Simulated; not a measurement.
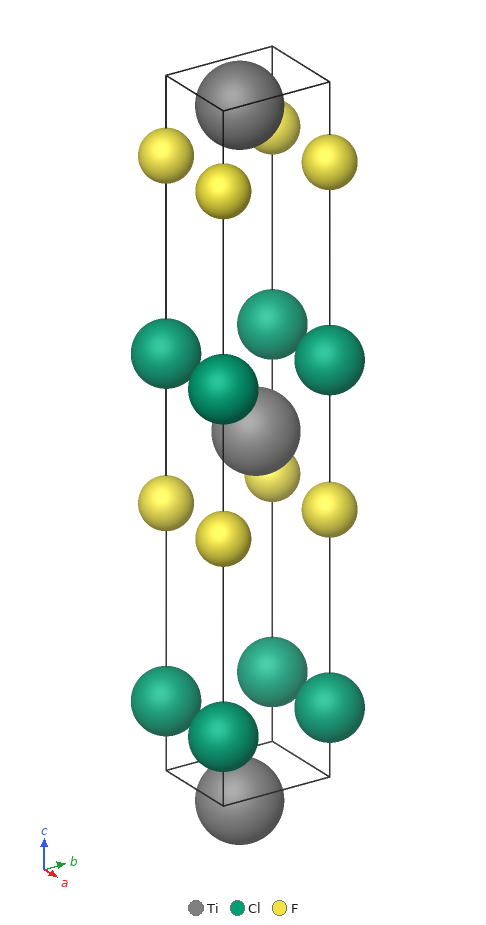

The crystal in a spheres-only representation, seen slightly off an axis. The lines enclose the simulation cell; boundary atoms appear with their images.

```xyz
6
Lattice="3.0885 0.0000 0.0000 -1.5442 2.6747 0.0000 0.0000 0.0000 13.2802" Properties=species:S:1:pos:R:3 pbc="T T T"
Ti    0.0000    1.7831    6.3371
Ti    1.5442    0.8916   12.9772
Cl    0.0000    0.0000    1.3252
Cl    3.0885    0.0000    7.9653
F     0.0000    0.0000    5.1068
F     1.5442    2.6747   11.7469
```

Calculation details: unnamed code, DFT PBE, scalar-relativistic, plane waves, PAW; a kinetic-energy cutoff of 420 eV, k-points on a 12×12×2 grid, Gaussian smearing of 0.02 eV, no spin polarisation.

> How are the electrons shared out in a Bader analysis?

Ti +1.39 e; Cl -0.63 e; F -0.76 e.

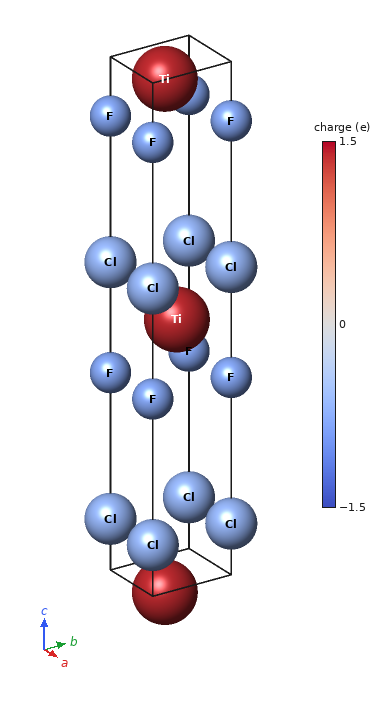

The atoms coloured by those charges.

The structure was taken from a random cell made by a generator, so it need not be a real form of the compound. Earlier steps of the study may have refined or changed the cell and positions. It was run through an electronic-structure code as a DFT input.

Timing: the PBE single point behind this (6 atoms in its input) took 94 s of wall time on one thread of Intel Xeon at 2.7 GHz, with a peak memory of 0.61 GiB. The command was `dft run input.yaml --threads 1 --pin off --max-ram 2560MiB --backend cpu --events-out ev --progress --plain --runs-dir out`. The host was shared, so the time is rough. The program was a development build.
